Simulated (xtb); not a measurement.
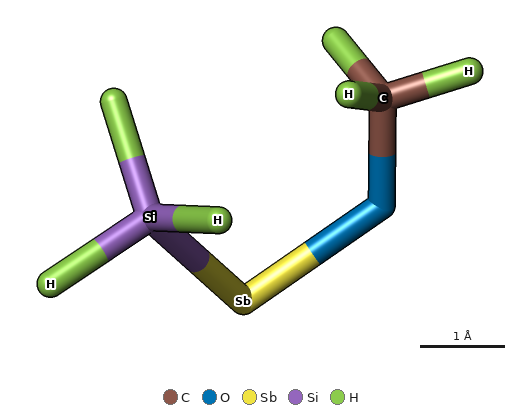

Fig. 1: The input geometry (stick view, seen at a tilt). Sticks mark near contacts.

**Biased frequencies calculation of CH₆OSbSi**

System: CH₆OSbSi, multiplicity 2, SMILES C[O][Sb][SiH3].
Method: GFN0-xTB (xtb 6.7.1).

The geometry was optimised with GFN2-xTB.

### The input (mol.json)
```
{
 "schema_name": "qcschema_molecule",
 "schema_version": 2,
 "symbols": [
  "C",
  "O",
  "Sb",
  "Si",
  "H",
  "H",
  "H",
  "H",
  "H",
  "H"
 ],
 "geometry": [
  0.61070657,
  2.52791687,
  -1.90883126,
  0.18015704,
  0.48113372,
  -3.48080749,
  -1.73142566,
  -2.64390826,
  -2.37854536,
  -0.45854015,
  -2.43039567,
  2.31811759,
  -1.1373071,
  3.54667012,
  -1.46948316,
  1.50656148,
  1.97050436,
  -0.12667401,
  1.87925893,
  3.80982582,
  -2.9135325,
  -1.41088464,
  -4.73616011,
  3.50789861,
  -1.5549139,
  -0.28357986,
  3.68822194,
  2.27304384,
  -2.33857387,
  2.76911585
 ],
 "molecular_charge": 0,
 "molecular_multiplicity": 2
}
```

Hardware: 1 thread of Arm Neoverse V1, 24 GiB of memory available, shared host.

Run as:
```bash
xtb --wbo --bhess vtight --gfn 0 --parallel 1 -- mol.json > mol.out
```

### What the program printed
```
* xtb version 6.7.1
########################################################################
[ERROR] Program stopped due to fatal error
-2- reading geometry input 'mol.json' failed
-1- JSON support not enabled
########################################################################
```

### Standard error
```
ERROR STOP
Error termination. Backtrace:
abnormal termination of xtb
```

### Outcome

| quantity | value |
| --- | --- |
| outcome | refused by the program |

The program refused the input.

The xtb run behind this (10 atoms in its input) lasted 0.02 s of wall time on one thread of Arm Neoverse V1. The machine was shared with other jobs.
